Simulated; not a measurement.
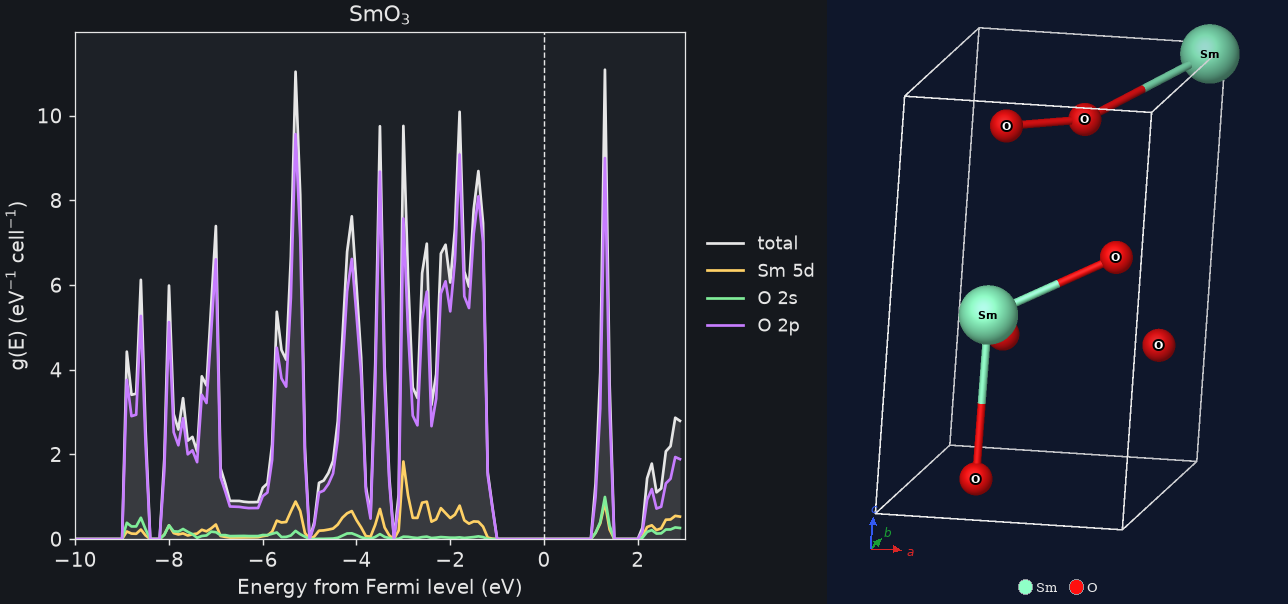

Density of states, beside the structure. Energies are counted from the Fermi level. The partial curves are projected on Löwdin-orthogonalised atomic shells.

The material is SmO$_{3}$, space group P1 (No. 1), 8 atoms in the cell.

Computed with an electronic-structure code: DFT PBE, scalar-relativistic, plane waves, PAW; 4f electrons in the core of a trivalent norm-conserving potential, no spin polarisation, 8×8×4 k mesh, 690 eV cutoff.

### Is there a gap at the Fermi level, and how wide?

There is a gap; over the k points computed it is 2.10 eV.

### How wide is the upper valence band?

The upper group of valence states starts about 7.8 eV under the valence-band top (which lies at −1.1 eV on this axis), with a gap beneath it; it holds about 30 electrons a cell.

### What is the character of the states on either side of the gap?

By projected weight, the top eV of the valence band is O 2p almost alone; the bottom eV of the conduction band is O 2p (80 %).

The structure is an invented one, so it need not be a known or stable phase. Spin-orbit coupling is left out, which matters for Sm.

Cost: the PBE single point behind this (8 atoms in its input) needed 3.5 min of wall time on one thread of AMD EPYC 9R45 (Zen 5), with a peak memory of 2.5 GiB. Launch command: `dft run input.yaml --threads 1 --pin off --max-ram 2560MiB --backend cpu --events-out ev --progress --plain --runs-dir out`. The host was shared, and the program was a development build.
